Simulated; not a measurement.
# CH$_{4}$ClGa: single-point calculation

- system: CH$_{4}$ClGa, multiplicity 3
- method: HF/3-21G, UHF

The geometry is that of the parent species in another charge or spin state. The geometry comes from this level: PBE0-D4/def2-TZVP.

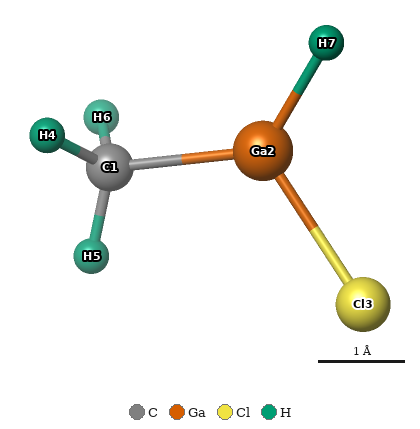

**Figure 1.** The structure (ball-and-stick view, seen at a tilt; atoms are numbered from 1 in the order of the input). Sticks mark near contacts. Bond lengths as drawn: Cl–Ga 2.16 Å, C–Ga 1.95 Å, C–H 1.09 Å and Ga–H 1.56 Å.

### Input file
```yaml
crystal:
  periodic: [false, false, false]
  atoms:
    - symbol: C
      position_ang: [-0.730500, 0.588300, -0.200700]
    - symbol: Ga
      position_ang: [0.846300, -0.538100, 0.035700]
    - symbol: Cl
      position_ang: [0.865000, -1.794800, 1.792800]
    - symbol: H
      position_ang: [-0.435900, 1.637200, -0.283800]
    - symbol: H
      position_ang: [-1.418300, 0.473600, 0.636300]
    - symbol: H
      position_ang: [-1.245900, 0.318700, -1.126000]
    - symbol: H
      position_ang: [2.119300, -0.684800, -0.854300]
basis:
  gaussian: {orbitals: 3-21G-spherical.json}
magnetization: {spin_polarized: true, initial_magnetization: 2}
hamiltonian: {xc: hf}
accuracy: high
output: {orbitals: {seedname: orbitals}}
```

Launch command:
```bash
dft run job.yaml --threads 1 --pin off --max-ram 3480MiB --events-out events.jsonl --progress --plain --runs-dir runs
```

### What the program printed
```
Functional definition: HF
  name "HF"
  exchange = exact_x
  correlation = 0
1029 factors; integrals over basis functions are off by at most 9.0e-9 eV
mean field evaluation 1: about -65604.4650 eV, gradient 1.2e1 eV
mean field evaluation 2: about -65604.6505 eV, gradient 1.2e1 eV
mean field evaluation 4: about -65605.8408 eV, gradient 1.6e0 eV
mean field evaluation 8: about -65605.9208 eV, gradient 3.8e-1 eV
mean field evaluation 16: about -65605.9505 eV, gradient 4.0e-4 eV
mean field evaluation 32: about -65605.7637 eV, gradient 1.4e0 eV
mean field evaluation 64: about -65605.6706 eV, gradient 6.0e-1 eV
mean field evaluation 96: about -65605.9234 eV, gradient 4.3e-1 eV
mean field evaluation 128: about -65603.6666 eV, gradient 1.4e0 eV
mean field evaluation 160: about -65605.6110 eV, gradient 2.6e-4 eV
mean field evaluation 192: about -65605.9442 eV, gradient 1.7e-1 eV
mean field -65605.95049536 eV, -2410.9742113942 hartree, gradient 2.0e-8 eV, S^2 2.010013; 3 other end points of the search recorded, 0 dependent functions left out
reference -65605.95049536 eV, -2410.9742113942 hartree; 30, 28 occupied and 22, 24 virtual orbitals, 1029 factors
Total energy: -65605.95049536 eV, -2410.9742113942 hartree
```

### Summary

| quantity | value |
| --- | --- |
| outcome | converged |
| total energy | −2410.974211 hartree |
| basis functions | 52 |
| ⟨S²⟩ | 2.010 |
| SCF solution under orbital rotations | stable |
| HOMO (either spin) | −5.10 eV |
| LUMO (either spin) | −3.36 eV |
| hardware | 1 thread of Intel Xeon (Granite Rapids), 16 GiB of memory available, shared host |
| wall time | 2.6 s |
| peak memory | 0.2 GiB |
